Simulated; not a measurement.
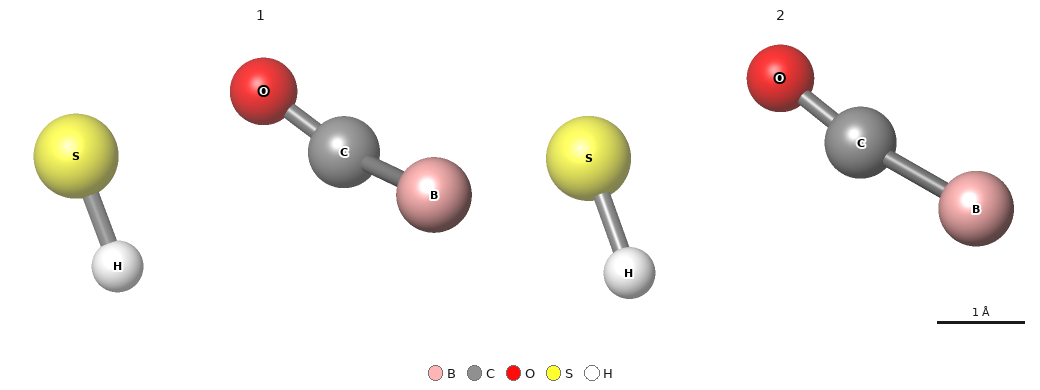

Two geometries of CHBOS, drawn at one scale. One is the start of a relaxation, the other its converged end. Style: ball-and-stick. Shown at a tilt.

These are results of an electronic-structure code, RKS PBE-D4/def2-SVP, not measurements. Settings: force threshold 0.03 eV/Å; at most 250 steps.

**Which one is relaxed?**

Structure 1 is the relaxed one. The energy falls by 74.0 kJ/mol in 11 accepted moves (13 points after the start). The largest force component goes from 6.2 to 0.0029 eV/Å. The line search rejected the trial steps at points 5, 8 of the run, counted from 0. The atom that moves furthest after the best rigid fit is the B atom (0.31 Å). Largest moves by element: B 0.31 Å, S 0.28 Å, C 0.27 Å, H 0.18 Å, O 0.16 Å. Near-neighbour distances that change, for instance: O–S 2.496 → 2.336 Å, B–C 1.702 → 1.561 Å, H–S 1.472 → 1.366 Å, C–O 1.286 → 1.189 Å. Among the angles between lasting bonds that change: B–C–O 171.3° → 146.9°.

Limits of the set-up: the start holds two separate molecules, 2.5 Å apart at their closest, whose relative position is a soft coordinate.

The run behind this (5 atoms in its input) took 14 s of wall time on 2 threads of Arm Neoverse V2. Launch command: `dft run in.yaml --threads 2 --pin off --events-out ev --progress --plain --max-ram 4352MiB`. The host was shared with other jobs. The program was a development build.
